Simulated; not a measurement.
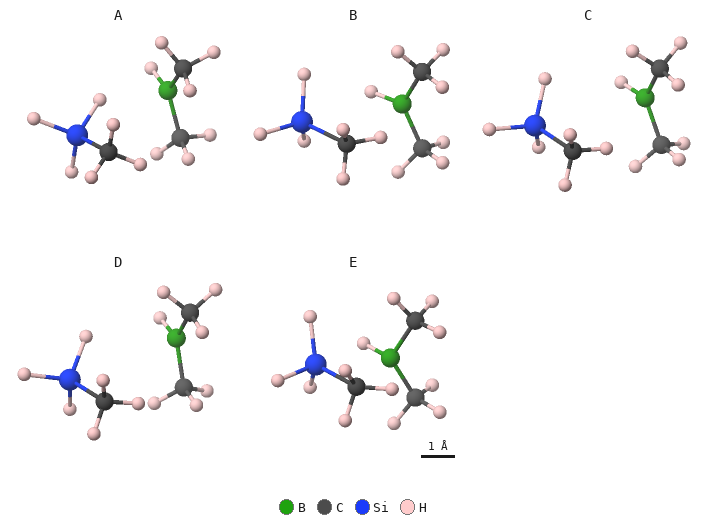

5 geometries from one relaxation of C₃H₁₃BSi (started from a transition state, displaced along its imaginary mode), in shuffled order. The picture is a ball-and-stick view, seen from a free direction.

Theory: RKS PBE0-D4/def2-TZVP. Set-up: force threshold 0.005 eV/Å; at most 200 steps.

### Put them in the order of the run, from the start to the converged end.

E, B, C, D, A. They are steps 0, 5, 14, 24, 43, at +88.8 kJ/mol, +16.3 kJ/mol, +3.49 kJ/mol, +1.98 kJ/mol relative to the last. The largest moves after the best rigid fit, 1.35 Å, are those of H atoms. By element the largest moves are H 1.35 Å, B 1.00 Å, C 0.87 Å, Si 0.63 Å. Near-neighbour distances that change, for instance: B–C 2.018 → 3.860 Å, H–Si 1.953 → 3.761 Å, B–Si 2.342 → 3.388 Å, C–Si 1.830 → 1.867 Å. Among the angles between lasting bonds that change: Si–C–H 141.2° → 110.9°, C–Si–H 94.2° → 110.9°, Si–C–H 97.8° → 110.5°. After 42 accepted moves (43 points after the start) the energy has fallen by 88.8 kJ/mol. Largest force component: 2.3 eV/Å at the start, 0.005 eV/Å at the end. The line search rejected the trial step at point 39 of the run, counted from 0. The forces were under the threshold at step 40 (counted from 0), but the run went on from there. The run took about 100 s of wall time on a shared GPU.

Hardware: one NVIDIA H100 GPU, with 4 threads of AMD EPYC 7R13. The host and GPU were shared with other jobs. The program was a development build.
